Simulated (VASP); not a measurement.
# Gap, carriers and strain in BiB

Wanted: where the band edges of BiB lie, how heavy the carriers are and how strain moves the gap. The cell is generated by rule, not measured, and may not be a known phase.

Method: PBE; plane waves and PAW (B, Bi_d), in the first sound run; inputs show where later runs differ, in VASP 6.6.1.

The structure was built from a prototype and need not be the compound's stable phase.

## Step 1: Starting point

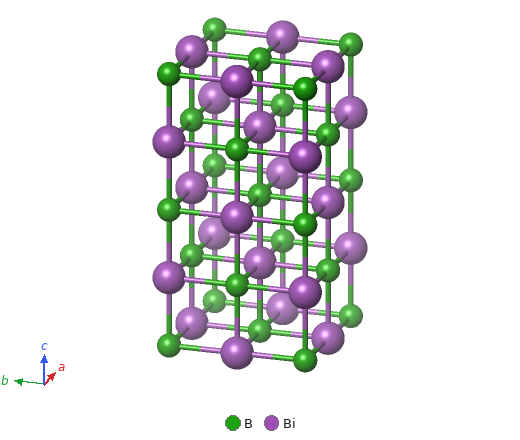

Start, viewed from a free direction; boron green, bismuth purple. 1×1×2 cells are drawn. This picture shows the conventional cell, with its axes. Some periodic images of atoms are drawn too.

As a file:

```cif
data_structure
_symmetry_space_group_name_H-M 'P 1'
_symmetry_Int_Tables_number 1
_cell_length_a 3.6770
_cell_length_b 3.6770
_cell_length_c 3.6770
_cell_angle_alpha 60.000
_cell_angle_beta 60.000
_cell_angle_gamma 60.000
_cell_volume 35.15
loop_
_atom_site_label
_atom_site_type_symbol
_atom_site_fract_x
_atom_site_fract_y
_atom_site_fract_z
_atom_site_occupancy
B1 B 0.00000 0.00000 0.00000 1
Bi2 Bi 0.50000 0.50000 0.50000 1
```

## Step 2: Relaxation of the atoms

The cell is kept as given; the atoms are relaxed first, so that no residual force shifts the band edges.

Contents of INCAR:

```
SYSTEM = BiB
PREC = Accurate
ENCUT = 420
EDIFF = 1E-06
NELM = 100
ISMEAR = 0
SIGMA = 0.02
LREAL = .FALSE.
ALGO = Normal
GGA = PE
NBANDS = 15
LORBIT = 11
LWAVE = .FALSE.
LCHARG = .FALSE.
KPAR = 4
IBRION = 2
NSW = 40
ISIF = 2
EDIFFG = -0.005
```

Contents of POSCAR:

```
BiB
1.0
    0.0000000000      2.6000000000      2.6000000000
    2.6000000000      0.0000000000      2.6000000000
    2.6000000000      2.6000000000      0.0000000000
B Bi
1 1
Direct
    0.0000000000      0.0000000000      0.0000000000
    0.5000000000      0.5000000000      0.5000000000
```

Contents of KPOINTS:

```
Automatic mesh
0
Gamma
10 10 10
0 0 0
```

The projector-augmented-wave data sets are B and Bi_d (PBE family, release 64).

Command:

```console
> mpirun -np 4 vasp_std
```

The log of the run:

```text
[banner, memory and clock lines left out]
running    4 mpi-ranks, on    1 nodes
 distrk:  each k-point on    1 cores,    4 groups
 distr:  one band on    1 cores,    1 groups

 POSCAR found type information on POSCAR B Bi
 POSCAR found :  2 types and       2 ions
 LDA part: xc-table for (Slater+PW92), standard interpolation
 POSCAR, INCAR and KPOINTS ok, starting setup
 FFT: planning ... GRIDC
 FFT: planning ... GRID_SOFT
 FFT: planning ... GRID
 WAVECAR not read
 entering main loop
       N       E                     dE             d eps       ncg     rms          rms(c)
DAV:   1     0.118112794432E+03    0.11811E+03   -0.89165E+03  1431   0.130E+03
DAV:   2    -0.178945901479E+01   -0.11990E+03   -0.11615E+03  1613   0.322E+02
DAV:   3    -0.842595727595E+01   -0.66365E+01   -0.65808E+01  1711   0.771E+01
DAV:   4    -0.856939648915E+01   -0.14344E+00   -0.14322E+00  1827   0.123E+01
DAV:   5    -0.857413758587E+01   -0.47411E-02   -0.47410E-02  1847   0.195E+00    0.286E+00
DAV:   6    -0.816718425644E+01    0.40695E+00   -0.83174E-01  1786   0.750E+00    0.953E-01
DAV:   7    -0.816166793227E+01    0.55163E-02   -0.11795E-01  1690   0.183E+00    0.481E-01
DAV:   8    -0.816214048196E+01   -0.47255E-03   -0.80696E-03  1767   0.121E+00    0.758E-02
DAV:   9    -0.816179741378E+01    0.34307E-03   -0.91036E-04  2032   0.386E-01    0.319E-02
DAV:  10    -0.816178779550E+01    0.96183E-05   -0.17257E-04  1890   0.149E-01    0.122E-02
DAV:  11    -0.816178992384E+01   -0.21283E-05   -0.21655E-05  1912   0.568E-02    0.582E-03
DAV:  12    -0.816178775675E+01    0.21671E-05   -0.25993E-06  1437   0.202E-02    0.830E-04
DAV:  13    -0.816178779929E+01   -0.42532E-07   -0.30938E-07   859   0.411E-03
   1 F= -.81617878E+01 E0= -.81611144E+01  d E =-.816179E+01
 curvature:   0.00 expect dE= 0.000E+00 dE for cont linesearch  0.000E+00
 trial: gam= 0.00000 g(F)=  0.371E-58 g(S)=  0.000E+00 ort = 0.000E+00 (trialstep = 0.100E+01)
 search vector abs. value=  0.100E-09
 reached required accuracy - stopping structural energy minimisation
```

Wall time 8.2 s (4 MPI ranks of AMD EPYC 7R43, shared host); peak memory 0.49 GiB.

The logs omit lines about the potential files and the build; timing stands in the text.

Parts of OUTCAR (step 2):

```text
ion  position               nearest neighbor table
   1  0.000  0.000  0.000-   2 2.60   2 2.60   2 2.60   2 2.60   2 2.60   2 2.60
   2  0.500  0.500  0.500-   1 2.60   1 2.60   1 2.60   1 2.60   1 2.60   1 2.60

  LATTYP: Found a face centered cubic cell.
 ALAT       =     5.2000000000

 Subroutine GETGRP returns: Found 48 space group operations
 (whereof 48 operations were pure point group operations)

The static configuration has the point symmetry O_h .

 Found     47 irreducible k-points:

   k-points           NKPTS =     47   k-points in BZ     NKDIM =     47   number of bands    NBANDS=     15

   dimension x,y,z NGX =    28 NGY =   28 NGZ =   28
   dimension x,y,z NGXF=    56 NGYF=   56 NGZF=   56

   ENCUT  =  420.0 eV  30.87 Ry    5.56 a.u.   6.14  6.14  6.14*2*pi/ulx,y,z

   NELECT =      18.0000    total number of electrons

 k-points in reciprocal lattice and weights: Automatic mesh
   0.00000000  0.00000000  0.00000000       0.001
   0.10000000  0.00000000  0.00000000       0.008
   0.20000000  0.00000000  0.00000000       0.008
   0.30000000  0.00000000  0.00000000       0.008
   0.40000000  0.00000000  0.00000000       0.008
   0.50000000  0.00000000  0.00000000       0.004
   0.10000000  0.10000000  0.00000000       0.006
   0.20000000  0.10000000  0.00000000       0.024
   0.30000000  0.10000000  0.00000000       0.024
[...]
-0.30000000  0.40000000  0.20000000       0.024
  -0.30000000  0.50000000  0.20000000       0.012

 average (electrostatic) potential at core
       1 -24.7247       2-102.3265

 E-fermi :   8.6228

 k-point     1 :       0.0000    0.0000    0.0000
  band No.  band energies     occupation
    ...
      5     -14.1822      2.00000
      6      -5.7981      2.00000
      7       8.5475      2.00000
      8       8.5475      2.00000
      9       8.5475      2.00000
     10       9.0752      0.00000
     11      15.4844      0.00000
     12      15.4844      0.00000
     13      15.4844      0.00000
     14      17.1829      0.00000
    ...

 k-point     2 :       0.1000    0.0000    0.0000
  band No.  band energies     occupation
    ...
      5     -14.1830      2.00000
      6      -5.6375      2.00000
      7       6.9349      2.00000
      8       8.5853      1.99202
      9       8.5853      1.99202
     10      10.2480      0.00000
     11      14.6538      0.00000
     12      14.8202      0.00000
     13      14.8202      0.00000
     14      16.3897      0.00000
    ...

 k-point     3 :       0.2000    0.0000    0.0000
  band No.  band energies     occupation
    ...
      3     -14.2126      2.00000
      4     -14.1746      2.00000
      5     -14.1746      2.00000
      6      -5.1601      2.00000
      7       4.8612      2.00000
      8       8.7135      0.00000
      9       8.7135      0.00000
     10      11.0603      0.00000
     11      13.4783      0.00000
     12      13.5430      0.00000
    ...

  Total        0.8559210      0.8559210      0.8559210      0.0000000     -0.0000000      0.0000000
  in kB       39.0116407     39.0116407     39.0116407      0.0000000     -0.0000000      0.0000000
  external PRESSURE =      39.0116407 kB  Pullay stress =       0.0000000 kB

  energy-cutoff  :      420.00
  volume of cell :       35.15
      direct lattice vectors                 reciprocal lattice vectors
     0.000000000  2.600000000  2.600000000    -0.192307692  0.192307692  0.192307692
     2.600000000  0.000000000  2.600000000     0.192307692 -0.192307692  0.192307692
     2.600000000  2.600000000  0.000000000     0.192307692  0.192307692 -0.192307692

 POSITION                                       TOTAL-FORCE (eV/Angst)
 -----------------------------------------------------------------------------------
      0.00000      0.00000      0.00000        -0.000000      0.000000      0.000000
      2.60000      2.60000      2.60000         0.000000     -0.000000     -0.000000
 -----------------------------------------------------------------------------------
    total drift:                                0.000000      0.000000      0.000000

  FREE ENERGIE OF THE ION-ELECTRON SYSTEM (eV)
  ---------------------------------------------------
  free  energy   TOTEN  =        -8.1617877993 eV

  energy  without entropy=       -8.1604410490  energy(sigma->0) =       -8.16111442

 reached required accuracy - stopping structural energy minimisation

 total charge
# of ion       s       p       d       tot
------------------------------------------
    1        0.746   0.862   0.000   1.609
    2        1.502   1.342   9.983  12.827
--------------------------------------------------
tot          2.248   2.204   9.983  14.435

[... 3 further parts left out ...]
```

CONTCAR:

```
BiB
   1.00000000000000
     0.0000000000000000    2.6000000000000001    2.6000000000000001
     2.6000000000000001    0.0000000000000000    2.6000000000000001
     2.6000000000000001    2.6000000000000001    0.0000000000000000
  B               Bi
     1     1
Direct
     0.0000000000000000    0.0000000000000000    0.0000000000000000
     0.5000000000000000    0.5000000000000000    0.5000000000000000
```

The run keeps the 48 symmetry operations of its start, so it cannot find a distortion of lower symmetry.

The forces vanish from the start, and no atom moves.

Numbers from this step:

| Quantity | Value |
| --- | --- |
| SCF cycles | 13 |
| electrons | 18 |
| bands | 15 |
| irreducible k-points | 47 |
| symmetry operations | 48 |
| free energy (TOTEN) | -8.162 eV |
| energy at zero smearing | -8.161 eV |
| Fermi energy | 8.623 eV |
| pressure | 3.901 GPa |
| metallic | yes |

## Step 3: Bands on a dense mesh

A dense even mesh and a path are solved together, since either alone can miss a band edge.

Edit INCAR of step 2 so:

```diff
@@ -10,3 +10,3 @@
 GGA = PE
-NBANDS = 15
+NBANDS = 21
 LORBIT = 11
@@ -15,5 +15,2 @@
 KPAR = 4
-IBRION = 2
-NSW = 40
 ISIF = 2
-EDIFFG = -0.005
```

POSCAR is that of step 2.

Contents of KPOINTS:

```
Automatic mesh
0
Gamma
14 14 14
0 0 0
```

Contents of KPOINTS_OPT:

```
Line mode
24
Line-mode
Reciprocal
  0.00000000   0.00000000   0.00000000 GAMMA
  0.50000000   0.00000000   0.50000000 X

  0.50000000   0.00000000   0.50000000 X
  0.50000000   0.25000000   0.75000000 W

  0.50000000   0.25000000   0.75000000 W
  0.37500000   0.37500000   0.75000000 K

  0.37500000   0.37500000   0.75000000 K
  0.00000000   0.00000000   0.00000000 GAMMA

  0.00000000   0.00000000   0.00000000 GAMMA
  0.50000000   0.50000000   0.50000000 L

  0.50000000   0.50000000   0.50000000 L
  0.62500000   0.25000000   0.62500000 U

  0.62500000   0.25000000   0.62500000 U
  0.50000000   0.25000000   0.75000000 W

  0.50000000   0.25000000   0.75000000 W
  0.50000000   0.50000000   0.50000000 L

  0.50000000   0.50000000   0.50000000 L
  0.37500000   0.37500000   0.75000000 K

  0.62500000   0.25000000   0.62500000 U
  0.50000000   0.00000000   0.50000000 X
```

Command:

```console
> mpirun -np 4 vasp_std
```

The log of the run:

```text
[... set-up lines as in an earlier step ...]
 entering main loop
       N       E                     dE             d eps       ncg     rms          rms(c)
DAV:   1     0.141029616755E+03    0.14103E+03   -0.81869E+03  4586   0.918E+02
DAV:   2     0.214497811528E+01   -0.13888E+03   -0.13124E+03  4597   0.288E+02
DAV:   3    -0.835874830839E+01   -0.10504E+02   -0.10382E+02  5193   0.723E+01
DAV:   4    -0.858745176615E+01   -0.22870E+00   -0.22855E+00  5352   0.108E+01
DAV:   5    -0.859455034765E+01   -0.70986E-02   -0.70980E-02  5604   0.194E+00    0.290E+00
DAV:   6    -0.817865632508E+01    0.41589E+00   -0.70884E-01  5913   0.543E+00    0.936E-01
DAV:   7    -0.817394656403E+01    0.47098E-02   -0.97983E-02  5332   0.126E+00    0.490E-01
DAV:   8    -0.817458131053E+01   -0.63475E-03   -0.75710E-03  5892   0.861E-01    0.893E-02
DAV:   9    -0.817409237134E+01    0.48894E-03   -0.12557E-03  6454   0.336E-01    0.305E-02
DAV:  10    -0.817409304644E+01   -0.67509E-06   -0.11147E-04  5423   0.691E-02    0.115E-02
DAV:  11    -0.817409514397E+01   -0.20975E-05   -0.68801E-06  5521   0.243E-02    0.604E-03
DAV:  12    -0.817409363343E+01    0.15105E-05   -0.48624E-07  4141   0.652E-03    0.798E-04
DAV:  13    -0.817409372585E+01   -0.92412E-07   -0.69637E-08  3354   0.194E-03
   1 F= -.81740937E+01 E0= -.81738992E+01  d E =-.389073E-03
 Start KPOINTS_OPT (optional k-point list driver)
k-point batch [1-104\240]
       N       E                     dE             ncg
DAV:   1     0.335469539438E+04   -0.44176E+05     4525
DAV:   2    -0.110775442014E+05   -0.14432E+05     4615
DAV:   3    -0.121496892632E+05   -0.10721E+04     5225
DAV:   4    -0.121728276590E+05   -0.23138E+02     5515
DAV:   5    -0.121734679876E+05   -0.64033E+00     5648
DAV:   6    -0.121735008377E+05   -0.32850E-01     6386
DAV:   7    -0.121735010718E+05   -0.23412E-03     5728
DAV:   8    -0.121735010787E+05   -0.69020E-05     4457
DAV:   9    -0.121735010792E+05   -0.45868E-06     3758
[...]
k-point batch [209-240\240]
       N       E                     dE             ncg
DAV:   1     0.444434212633E+05   -0.19496E+05     1398
DAV:   2     0.401118236280E+05   -0.43316E+04     1411
DAV:   3     0.397907606673E+05   -0.32106E+03     1747
DAV:   4     0.397838690640E+05   -0.68916E+01     1682
DAV:   5     0.397836665738E+05   -0.20249E+00     1862
DAV:   6     0.397836554693E+05   -0.11105E-01     1969
DAV:   7     0.397836554192E+05   -0.50065E-04     1821
DAV:   8     0.397836554185E+05   -0.69130E-06     1449
```

Run time: 45 s. Hardware: 4 MPI ranks; peak memory 0.77 GiB; 2.9 min of CPU time.

From OUTCAR (step 3):

```text
The static configuration has the point symmetry O_h .

 Found    104 irreducible k-points:

   k-points           NKPTS =    104   k-points in BZ     NKDIM =    104   number of bands    NBANDS=     21

   NELECT =      18.0000    total number of electrons

 E-fermi :   8.6169

 k-point     1 :       0.0000    0.0000    0.0000
  band No.  band energies     occupation
    ...
      5     -14.1763      2.00000
      6      -5.7967      2.00000
      7       8.5465      2.00000
      8       8.5465      2.00000
      9       8.5465      2.00000
     10       9.0745      0.00000
     11      15.4855      0.00000
     12      15.4855      0.00000
     13      15.4855      0.00000
     14      17.1834      0.00000
    ...

 k-point     2 :       0.0714    0.0000    0.0000
  band No.  band energies     occupation
    ...
      5     -14.1769      2.00000
      6      -5.7147      2.00000
      7       7.4898      2.00000
      8       8.5655      1.99972
      9       8.5655      1.99972
     10       9.9060      0.00000
     11      15.0041      0.00000
     12      15.1177      0.00000
     13      15.1177      0.00000
     14      16.4903      0.00000
    ...

  Total        0.8777983      0.8777983      0.8777983      0.0000000     -0.0000000      0.0000000
  in kB       40.0087774     40.0087774     40.0087774      0.0000000     -0.0000000      0.0000000
  external PRESSURE =      40.0087774 kB  Pullay stress =       0.0000000 kB

 POSITION                                       TOTAL-FORCE (eV/Angst)
 -----------------------------------------------------------------------------------
      0.00000      0.00000      0.00000         0.000000      0.000000     -0.000000
      2.60000      2.60000      2.60000        -0.000000     -0.000000      0.000000
 -----------------------------------------------------------------------------------
    total drift:                                0.000000      0.000000      0.000000

  FREE ENERGIE OF THE ION-ELECTRON SYSTEM (eV)
  ---------------------------------------------------
  free  energy   TOTEN  =        -8.1740937258 eV

  energy  without entropy=       -8.1737046528  energy(sigma->0) =       -8.17389919

 total charge
# of ion       s       p       d       tot
------------------------------------------
    1        0.747   0.861   0.000   1.608
    2        1.502   1.343   9.983  12.828
--------------------------------------------------
tot          2.249   2.205   9.983  14.437

[... 6 parts as in an earlier step ...]

[... 6 further parts left out ...]
```

Numbers from this step:

| Property | Result |
| --- | --- |
| bands | 21 |
| irreducible k-points | 104 |
| free energy (TOTEN) | -8.174 eV |
| energy at zero smearing | -8.174 eV |
| Fermi energy | 8.617 eV |
| pressure | 4.001 GPa |

Electronic bands along the path, in eV, zero at the Fermi level; # counts the bands kept:

```
    point     #1     #2     #3     #4    #5    #6    #7
        Γ  -0.07  -0.07  -0.07   0.46  6.87  6.87  6.87
        X  -6.35  -3.95  -2.97  -2.97  4.04  8.78  8.78
        W  -6.28  -5.00  -5.00   2.18  3.97  7.25  7.25
        K  -6.64  -5.63  -2.12  -0.77  5.79  6.73  8.41
        Γ  -0.07  -0.07  -0.07   0.46  6.87  6.87  6.87
        L  -8.51   1.08   1.08   1.99  1.99  2.95  3.07
        U  -6.64  -5.63  -2.12  -0.77  5.79  6.73  8.41
        W  -6.28  -5.00  -5.00   2.18  3.97  7.25  7.25
        L  -8.51   1.08   1.08   1.99  1.99  2.95  3.07
        K  -6.64  -5.63  -2.12  -0.77  5.79  6.73  8.41
jump to U  -6.64  -5.63  -2.12  -0.77  5.79  6.73  8.41
        X  -6.35  -3.95  -2.97  -2.97  4.04  8.78  8.78
```

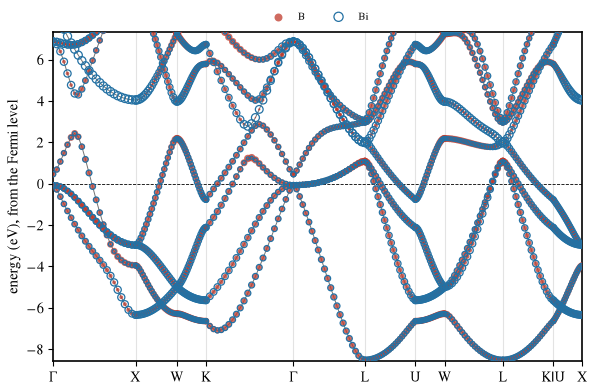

Electronic bands along the path; dots are coloured as in the legend, and their area grows with the weight.

Of the bands kept, 3 cross the Fermi level on this path.

(Continued in part 2 of 2.)

[Lines on the potential files, build, host, timing and source positions are cut from VASP's logs without a mark.]

[Logs are printed without paths, hosts, clocks, repeated set-up lines and the standing remarks that a program may print on its own settings, such as how far it seeks lower states.]

[Hosts, paths, dates, database ids (printed as entryN), source tags and the programs' standing remarks are cut or masked in the printed files.]

[In band tables of VASP the shares of atoms and orbitals are scaled to a sum of 1 inside the atoms' spheres.]
